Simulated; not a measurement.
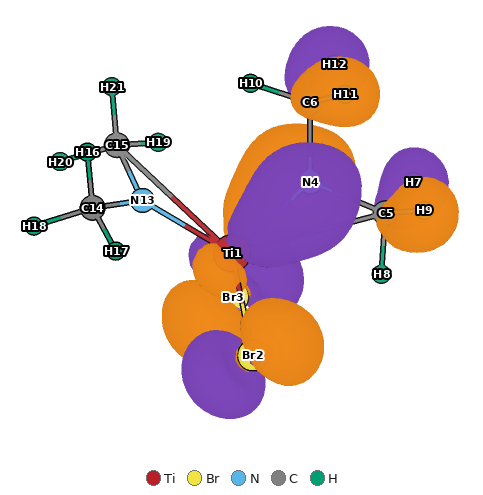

Figure. C₄H₁₂Br₂N₂Ti. One frontier orbital at ±0.1 Å⁻³ᐟ² (orange and purple are the two phases), seen across its widest extent.

Geometry: PBE0-D4/def2-SVP.

The calculation used an electronic-structure code, RKS PBE0-D4/def2-TZVP.

```xyz
21

Ti    1.1078    0.0019    0.5061
Br    1.5499    0.2589    2.8351
Br    3.1018   -0.0040   -0.8219
N     0.0616    1.4172   -0.0374
C     0.7231    2.6935    0.1086
C    -1.2768    1.4861   -0.5544
H     0.8276    3.2061   -0.8658
H     1.7390    2.5640    0.5188
H     0.1697    3.3560    0.7998
H    -1.7158    0.4816   -0.6214
H    -1.9247    2.0996    0.1003
H    -1.2974    1.9458   -1.5612
N     0.0861   -1.4953    0.1898
C    -0.5552   -2.3691    1.1404
C    -0.0707   -1.8765   -1.1958
H    -1.6466   -2.4110    0.9651
H    -0.3830   -2.0158    2.1664
H    -0.1633   -3.4001    1.0595
H     0.4345   -1.1563   -1.8590
H     0.3713   -2.8707   -1.3919
H    -1.1388   -1.9117   -1.4812
```

### Which orbital is it: HOMO or LUMO?

The HOMO, at −6.97 eV. It lies mainly on N4 (about 40 %), Br3 (about 15 %), Br2 (about 10 %), Ti1 (about 10 %) and C6 (about 5 %).

Time and hardware: the PBE0-D4/def2-TZVP single point behind this (21 atoms in its input) took 32 s (wall time) on 4 threads of Arm Neoverse V1. Launch command: `dft run in.yaml --threads 4 --pin off --events-out ev --progress --plain --max-ram 6963MiB`. The host was shared, and the program was a development build.
